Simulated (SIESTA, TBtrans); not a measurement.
# Green-function transport: 5 layers of LiF(001) between ordered CoFe, Fe at both faces (100) leads (relaxed at zero bias, lead layers held), part 4 of 5

Which level of theory is enough for the transmission of 5 layers of LiF(001) between ordered CoFe, Fe at both faces (100) leads (relaxed at zero bias, lead layers held)? The current runs along the third cell vector; the first and last atoms are layers of the leads.

SIESTA 5.4.2 and TBtrans 5.4.2; PBE, numerical atomic orbitals (DZP), PseudoDojo norm-conserving files converted to PSML; other levels are named step by step (the session's first sound run).

So far. Step 3 (The electrode): SIESTA lists orbital radii in bohr. The longest on the lead's atoms, 6.58 bohr, is 3.48 Å, so two such orbitals overlap up to 6.96 Å; the nearest atoms of layers two apart are 10.20 Å apart. The projectors of the pseudopotentials let the Hamiltonian reach a little farther than the overlap. Step 4 (Self-consistent junction, 0 V, case PBE, DZP, periodic): This run is periodic; the leads' self-energies come in only at the next step.

### Step 5. Transmission at zero bias, case PBE, DZP, periodic

This step: PBE, numerical atomic orbitals (DZP), PseudoDojo norm-conserving files converted to PSML; Hamiltonian of the periodic cell between leads' self-energies (TBtrans 5.4.2).

T(E) comes from the Green function of the saved Hamiltonian with both leads attached, energy by energy.

Contents of TBT.fdf:

```
TS.Voltage 0 eV
TBT.HS DEV.TSHS
%block TBT.k
  18 0 0 0.0
  0 18 0 0.0
  0 0 1 0.0
%endblock TBT.k
%block TBT.Contour.line
  from -1.02 eV to 1.02 eV
  delta 0.04 eV
  method mid-rule
%endblock TBT.Contour.line
TBT.T.Bulk true
TBT.DOS.Gf true
TBT.T.Eig 0
TBT.Elecs.Eta 0.0001 eV
%include DEV.fdf
```

On the command line:

```sh
OMP_NUM_THREADS=1 mpirun -n 4 tbtrans TBT.fdf > periodic.tbt0.out
```

Output:

```text
[set-up: chosen lines alone; mixer, timer, moment and ruler lines and repeats of a warning are left out throughout]
                           *  WELCOME TO TBtrans  *
reinit: Reading from file TBT.fdf
reinit: System Label: DEV
tbt: Number of transport k-points = 164
tbt: Electronic temperature (reference)             =  300.0000 K
tbt: No applied bias
tbt:           >> Electrodes <<
tbt: >> Left
tbt:   Chemical shift                               =    0.000000 eV
tbt:   Electronic temperature                       =  300.000000 K
tbt:   Electrode self-energy imaginary Eta          =  0.1000E-03 eV
tbt: >> Right
tbt:   Chemical shift                               =    0.000000 eV
tbt:   Electronic temperature                       =  300.000000 K
tbt:   Electrode self-energy imaginary Eta          =  0.1000E-03 eV
ts:              >> TBtrans contour <<
 Left principal cell is perfect!
 Right principal cell is perfect!
Region (15): [A]-device
  [ 7 -- 21 ]
  [ 1 -- 6 ]
  [ 22 -- 27 ]
  [ 18 -- 21 ]
Region (4): [TRI] device region
tbt: [memory] sum of electrode and sparse: 10.815 MB
tbt: Estimated file size of DEV.TBT_UP.nc: 13.444 MB
[...]
Currents (ensure entire Fermi function window):
Left -> Right, V [V] / I [A]:  0.00000     V /  0.00000     A
Left -> Right, V [V] / P [W]:  0.00000     V /  0.00000     W
[...]
tbt: Estimated file size of DEV.TBT_DN.nc: 13.444 MB
[...]
Currents (ensure entire Fermi function window):
Left -> Right, V [V] / I [A]:  0.00000     V /  0.00000     A
Left -> Right, V [V] / P [W]:  0.00000     V /  0.00000     W
```

Elapsed: 10 min, on 4 MPI ranks of Arm Neoverse V1, shared host; peak memory 0.3 GiB.

This step gave:

* transmission of spin up: 2.37e-6
* transmission of spin down: 4.30e-6
* open channels, spin up: 1.157
* open channels, spin down: 0.7736
* conductance: 5.22e-6 G₀
* conductance per area: 4.95e9 S/m²

Each spin. Transmission against energy, zero at the Fermi level:

```
energy (eV)      up    down
     -1.000  2.2e-7  7.8e-7
     -0.800  8.1e-7  7.8e-7
     -0.600  1.4e-6  1.0e-6
     -0.400  1.6e-6  5.4e-7
     -0.200  1.8e-6  6.6e-7
      0.000  2.4e-6  4.3e-6
      0.080  5.8e-5  7.1e-6
      0.160  2.4e-6  6.0e-5
      0.200  2.5e-6  3.9e-5
      0.400  2.8e-6  3.3e-5
      0.600  3.1e-6  7.9e-5
      0.800  3.4e-6  4.0e-5
      1.000  3.6e-6  2.3e-5
```

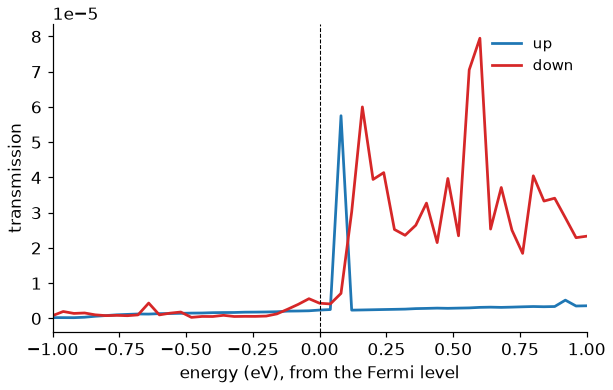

Transmission, plotted against energy.

At the mean Fermi level; k in fractions of b1, b2. Transmission by k, spin up, the first 40 of 164 rows:

```
      k1       k2    weight         t
 -0.4444        0  0.006173   2.53e-6
 -0.3889        0  0.006173   2.82e-6
 -0.3333        0  0.006173   4.29e-6
 -0.2778        0  0.006173   4.15e-6
 -0.2222        0  0.006173   6.37e-6
 -0.1667        0  0.006173   1.21e-5
 -0.1111        0  0.006173   1.43e-5
-0.05556        0  0.006173   1.23e-5
       0        0  0.003086   1.17e-5
     0.5        0  0.003086  2.67e-14
 -0.4444  0.05556  0.006173   1.09e-6
 -0.3889  0.05556  0.006173   4.22e-6
 -0.3333  0.05556  0.006173   3.48e-6
 -0.2778  0.05556  0.006173   2.68e-6
 -0.2222  0.05556  0.006173   4.08e-6
 -0.1667  0.05556  0.006173   9.59e-6
 -0.1111  0.05556  0.006173   1.39e-5
-0.05556  0.05556  0.006173   1.31e-5
       0  0.05556  0.006173   1.23e-5
 0.05556  0.05556  0.006173   1.31e-5
  0.1111  0.05556  0.006173   1.39e-5
  0.1667  0.05556  0.006173   9.59e-6
  0.2222  0.05556  0.006173   4.08e-6
  0.2778  0.05556  0.006173   2.68e-6
  0.3333  0.05556  0.006173   3.48e-6
  0.3889  0.05556  0.006173   4.22e-6
  0.4444  0.05556  0.006173   1.09e-6
     0.5  0.05556  0.006173   1.46e-5
 -0.4444   0.1111  0.006173   1.44e-7
 -0.3889   0.1111  0.006173   7.93e-7
 -0.3333   0.1111  0.006173   7.72e-7
 -0.2778   0.1111  0.006173   7.56e-8
 -0.2222   0.1111  0.006173   6.35e-7
 -0.1667   0.1111  0.006173   3.59e-6
 -0.1111   0.1111  0.006173   1.02e-5
-0.05556   0.1111  0.006173   1.39e-5
       0   0.1111  0.006173   1.43e-5
 0.05556   0.1111  0.006173   1.39e-5
  0.1111   0.1111  0.006173   1.02e-5
  0.1667   0.1111  0.006173   3.59e-6
```

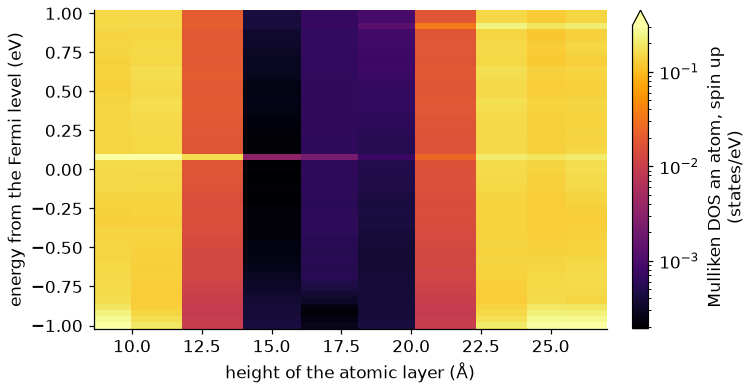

Mulliken DOS an atom, spin up over height of the atomic layer and energy from the Fermi level.

At the mean Fermi level; k in fractions of b1, b2. Transmission by k, spin down, the first 40 of 164 rows:

```
      k1       k2    weight         t
 -0.4444        0  0.006173   3.96e-6
 -0.3889        0  0.006173   8.12e-6
 -0.3333        0  0.006173   8.37e-6
 -0.2778        0  0.006173  2.83e-12
 -0.2222        0  0.006173  2.67e-11
 -0.1667        0  0.006173   2.04e-5
 -0.1111        0  0.006173   1.30e-5
-0.05556        0  0.006173   2.00e-7
       0        0  0.003086  3.19e-10
     0.5        0  0.003086   1.39e-5
 -0.4444  0.05556  0.006173   2.53e-6
 -0.3889  0.05556  0.006173   7.12e-6
 -0.3333  0.05556  0.006173   1.63e-6
 -0.2778  0.05556  0.006173  1.08e-12
 -0.2222  0.05556  0.006173  5.98e-12
 -0.1667  0.05556  0.006173   4.65e-5
 -0.1111  0.05556  0.006173   8.77e-6
-0.05556  0.05556  0.006173  1.90e-10
       0  0.05556  0.006173   2.00e-7
 0.05556  0.05556  0.006173  1.90e-10
  0.1111  0.05556  0.006173   8.77e-6
  0.1667  0.05556  0.006173   4.65e-5
  0.2222  0.05556  0.006173  5.98e-12
  0.2778  0.05556  0.006173  1.08e-12
  0.3333  0.05556  0.006173   1.63e-6
  0.3889  0.05556  0.006173   7.12e-6
  0.4444  0.05556  0.006173   2.53e-6
     0.5  0.05556  0.006173   1.89e-5
 -0.4444   0.1111  0.006173   8.79e-8
 -0.3889   0.1111  0.006173   1.67e-6
 -0.3333   0.1111  0.006173   6.01e-5
 -0.2778   0.1111  0.006173  1.06e-12
 -0.2222   0.1111  0.006173  3.61e-12
 -0.1667   0.1111  0.006173   2.08e-6
 -0.1111   0.1111  0.006173  7.47e-11
-0.05556   0.1111  0.006173   8.77e-6
       0   0.1111  0.006173   1.30e-5
 0.05556   0.1111  0.006173   8.77e-6
  0.1111   0.1111  0.006173  7.47e-11
  0.1667   0.1111  0.006173   2.08e-6
```

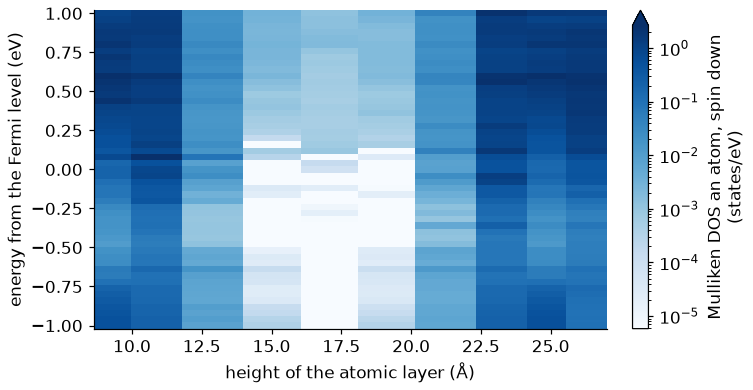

Mulliken DOS an atom, spin down over height of the atomic layer and energy from the Fermi level.

Each spin. Open channels of the lead against energy, zero at the Fermi level:

```
energy (eV)     up   down
     -1.000   1.20  0.986
     -0.880  0.947  0.838
     -0.760  0.916  0.838
     -0.640  0.966  0.283
     -0.520  0.978  0.173
     -0.400   1.03  0.222
     -0.280   1.11  0.213
     -0.160   1.10  0.373
     -0.040   1.13  0.595
      0.000   1.16  0.774
      0.040   1.16  0.866
      0.160   1.14   1.79
      0.280   1.19   2.08
      0.400   1.24   2.44
      0.520   1.22   2.43
      0.640   1.24   2.31
      0.760   1.23   2.00
      0.880   1.21   2.00
      1.000   1.23   1.66
```

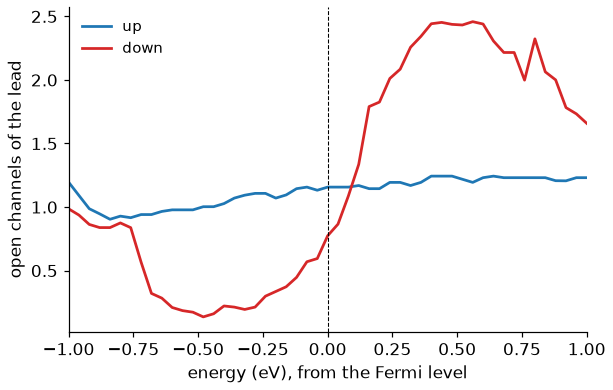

Open channels of the lead, plotted against energy.

Each spin; device region. The density of states by energy, zero at the Fermi level; read off at these points; values in states/eV:

```
energy (eV)     up   down
     -1.000   1.35   1.65
     -0.880  0.872   1.33
     -0.760  0.764  0.882
     -0.640  0.770  0.582
     -0.520  0.754  0.270
     -0.400  0.758  0.274
     -0.280  0.738  0.350
     -0.160  0.770   1.13
     -0.040  0.815   3.17
      0.000  0.837   2.13
      0.040  0.844   1.75
      0.080   2.44   5.40
      0.160  0.789   4.42
      0.280  0.805   5.41
      0.400  0.830   6.06
      0.520  0.784   8.03
      0.640  0.830   6.76
      0.760  0.794   6.12
      0.880  0.764   8.20
      0.920   1.06   7.21
      1.000  0.796   8.03
```

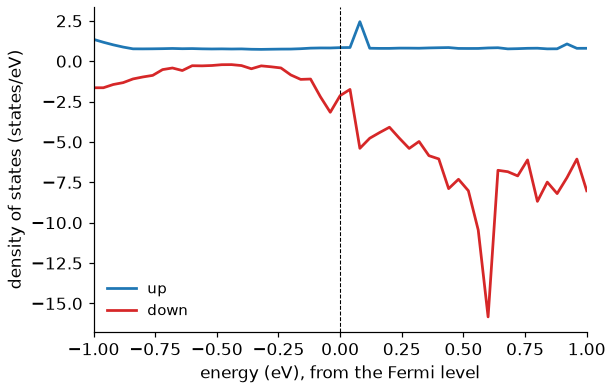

Density of states against energy. Down spins are drawn negative.

The conductance is 5.2e-6 G0. That is a thermal mean; T at the Fermi level itself gives 3.3e-6 G0, and T(E) is not smooth near it. By hand: With G0 = 2e²/h = 77.48 µS, G = 5.2e-6 × 77.48 µS = 4.0e-4 µS, a resistance of 2.47 GΩ a cell. Per area that is a resistance of 202 Ω µm². The largest transmission for spin up lies at k = (0.50, 0.06), 1.5e-5. The largest transmission for spin down lies at k = (-0.33, 0.11), 6.0e-5.

### Step 6. Self-consistent junction, 0 V, case basis SZP

This step: PBE, numerical atomic orbitals (SZP), PseudoDojo norm-conserving files converted to PSML; periodic run of the junction (SIESTA 5.4.2).

Changed here: basis SZP. A smaller basis is cheaper as a rule and a larger one more complete; the conductance shows what that is worth. The electrode was run again at this level first.

Contents of DEV.fdf:

```
SystemLabel DEV
NumberOfAtoms 27
NumberOfSpecies 4
%block ChemicalSpeciesLabel
  1 27 Co
  2 26 Fe
  3 9 F
  4 3 Li
%endblock ChemicalSpeciesLabel
LatticeConstant 1.0 Ang
%block LatticeVectors
  2.857000 0.000000 0.000000
  0.000000 2.857000 0.000000
  0.000000 0.000000 35.556000
%endblock LatticeVectors
AtomicCoordinatesFormat Ang
%block AtomicCoordinatesAndAtomicSpecies
  0.000000 0.000000 0.714250 1
  1.428500 1.428500 2.142750 2
  0.000000 0.000000 3.571250 1
  1.428500 1.428500 4.999750 2
  0.000000 0.000000 6.428250 1
  1.428500 1.428500 7.856750 2
  0.000000 0.000000 9.295366 1
  1.428500 1.428500 10.641958 2
  1.428500 1.428500 12.981768 3
  0.000000 0.000000 12.945598 4
  0.000000 0.000000 15.015964 3
  1.428500 1.428500 15.025683 4
  1.428500 1.428500 17.063784 3
  0.000000 0.000000 17.063847 4
  0.000000 0.000000 19.111682 3
  1.428500 1.428500 19.101703 4
  1.428500 1.428500 21.143927 3
  -0.000000 -0.000000 21.182611 4
  1.428500 1.428500 23.484126 2
  0.000000 -0.000000 24.833306 1
  1.428500 1.428500 26.286357 2
  0.000000 0.000000 27.699250 1
  1.428500 1.428500 29.127750 2
  0.000000 0.000000 30.556250 1
  1.428500 1.428500 31.984750 2
  0.000000 0.000000 33.413250 1
  1.428500 1.428500 34.841750 2
%endblock AtomicCoordinatesAndAtomicSpecies
%block DM.InitSpin
  1 1.80
  2 2.60
  3 1.80
  4 2.60
  5 1.80
  6 2.60
  7 1.80
  8 2.60
  19 2.60
  20 1.80
  21 2.60
  22 1.80
  23 2.60
  24 1.80
  25 2.60
  26 1.80
  27 2.60
%endblock DM.InitSpin
XC.Functional GGA
XC.Authors PBE
PAO.BasisSize SZP
PAO.EnergyShift 0.01 Ry
PAO.SplitNorm 0.15
Mesh.Cutoff 300 Ry
ElectronicTemperature 300 K
Spin polarized
MaxSCFIterations 200
SCF.MustConverge true
SCF.DM.Tolerance 0.0001
SCF.H.Tolerance 0.001 eV
SCF.Mixer.Method Pulay
SCF.Mixer.Weight 0.05
SCF.Mixer.History 10
WriteMullikenPop 1
PAO.Polarization.NonPerturbative true
%block kgrid.MonkhorstPack
  10 0 0 0.0
  0 10 0 0.0
  0 0 2 0.0
%endblock kgrid.MonkhorstPack
%block TS.Elecs
  Left
  Right
%endblock TS.Elecs
%block TS.Elec.Left
  HS ELEC.TSHS
  DM-init bulk
  chemical-potential Left
  semi-inf-direction -A3
  electrode-position 1
  bulk true
  Eta 0.0001 eV
  Out-of-core false
  tbt.Out-of-core false
%endblock TS.Elec.Left
%block TS.Elec.Right
  HS ELEC.TSHS
  DM-init bulk
  chemical-potential Right
  semi-inf-direction +A3
  electrode-position end -1
  bulk true
  Eta 0.0001 eV
  Out-of-core false
  tbt.Out-of-core false
%endblock TS.Elec.Right
%block TS.ChemPots
  Left
  Right
%endblock TS.ChemPots
%block TS.ChemPot.Left
  mu V/2
  contour.eq
    begin
      C-Left
      T-Left
    end
%endblock TS.ChemPot.Left
%block TS.Contour.C-Left
  part circle
  from -120.0 eV + V/2 to -10 kT + V/2
  points 40
  method g-legendre
%endblock TS.Contour.C-Left
%block TS.Contour.T-Left
  part tail
  from prev to inf
  points 10
  method g-fermi
%endblock TS.Contour.T-Left
%block TS.ChemPot.Right
  mu -V/2
  contour.eq
    begin
      C-Right
      T-Right
    end
%endblock TS.ChemPot.Right
%block TS.Contour.C-Right
  part circle
  from -120.0 eV - V/2 to -10 kT - V/2
  points 40
  method g-legendre
%endblock TS.Contour.C-Right
%block TS.Contour.T-Right
  part tail
  from prev to inf
  points 10
  method g-fermi
%endblock TS.Contour.T-Right
TS.Elecs.Neglect.Principal true
TS.Contours.Eq.Pole 2.5 eV
%block TS.Contours.nEq
  neq
%endblock TS.Contours.nEq
%block TS.Contour.nEq.neq
  part line
  from -|V|/2 - 5 kT to |V|/2 + 5 kT
  delta 0.02 eV
  method mid-rule
%endblock TS.Contour.nEq.neq
Diag.ParallelOverK true
SaveElectrostaticPotential true
DM.UseSaveDM true
SolutionMethod diagon
TS.HS.Save true
```

On the command line:

```sh
OMP_NUM_THREADS=1 mpirun -n 4 siesta DEV.fdf > szp.scf0.out
```

Output:

```text
[...]
initatomlists: Number of atoms, orbitals, and projectors:     27   291   411
siesta: k-grid: Number of k-points = 116
Attempting to read DM from file... Failed...
InitMesh: MESH = 30 x 30 x 384 = 345600
[...]
iscf     Eharris(eV)        E_KS(eV)     FreeEng(eV)     dDmax    Ef(eV) dHmax(eV)
[...]
scf:   37   -68331.359129   -68331.359124   -68331.383672  0.000020 -4.231770  0.001223
   scf:   38   -68331.359136   -68331.359130   -68331.383672  0.000023 -4.231735  0.001150
   scf:   39   -68331.359175   -68331.359152   -68331.383673  0.000123 -4.231687  0.001325
   scf:   40   -68331.359158   -68331.359155   -68331.383673  0.000047 -4.231724  0.000666
[...]
SCF Convergence by DM+H criterion
max |DM_out - DM_in|         :     0.0000470797
max |H_out - H_in|      (eV) :     0.0006656775
SCF cycle converged after 40 iterations
siesta:         Total =  -68331.359155
siesta:         Fermi =      -4.231724
Job completed
```

Elapsed: 5.4 min, on 4 MPI ranks; peak memory 1.1 GiB.

Numbers from this step:

```yaml
free_energy: -68331.3837 eV
fermi_energy: -4.232 eV
orbitals: 291
```

Mulliken moment by element, in μB:

```
element  atoms   mean  spread (r.m.s.)  least  largest
     Co      8   1.77             0.02   1.75     1.78
     Fe      9   3.00             0.10   2.93     3.19
      F      5   0.01             0.01   0.00     0.03
     Li      5  -0.01             0.01  -0.03     0.01
```

The atoms farthest from the mean of their element:

```
atom        x, y, z (Å)  Mulliken moment (μB)
Fe19  1.43, 1.43, 23.48                  3.19
 Fe8  1.43, 1.43, 10.64                  3.19
Fe21  1.43, 1.43, 26.29                  2.93
 Fe6   1.43, 1.43, 7.86                  2.93
Fe27  1.43, 1.43, 34.84                  2.94
Fe25  1.43, 1.43, 31.98                  2.95
 Fe2   1.43, 1.43, 2.14                  2.95
Fe23  1.43, 1.43, 29.13                  2.96
```

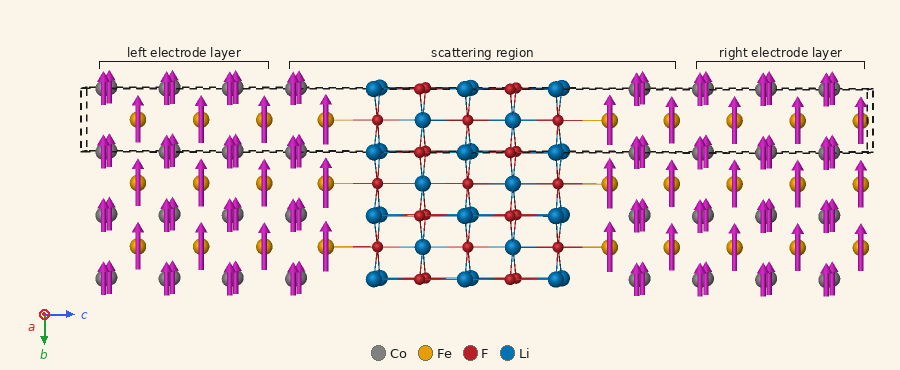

Mulliken moment as arrows, the longest 3.19 μB. Up and down stand for the sign. Arrows give size and sign along the axis of quantisation, drawn up and down the page. 1×3×1 cells are drawn. Some periodic images of atoms are drawn too.

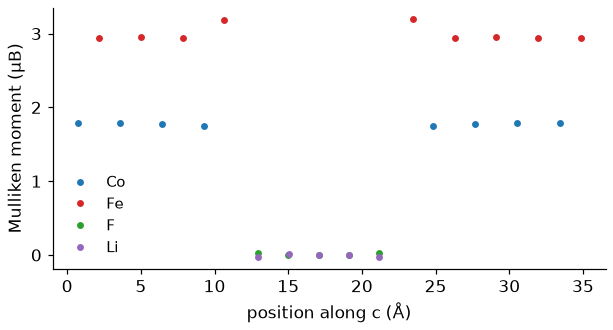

Mulliken moment along the cell.

The largest force on an atom between the electrode layers is 0.45 eV/Å.

(Part 4 of 5 ends here.)

[Logs are printed without paths, hosts, clocks, repeated set-up lines and the standing remarks that a program may print on its own settings, such as how far it seeks lower states.]

[Hosts, paths, dates, database ids (printed as entryN), source tags and the programs' standing remarks are cut or masked in the printed files.]

[The hand estimate by Mott's formula is printed only where it lies within 25 % of the full integral.]
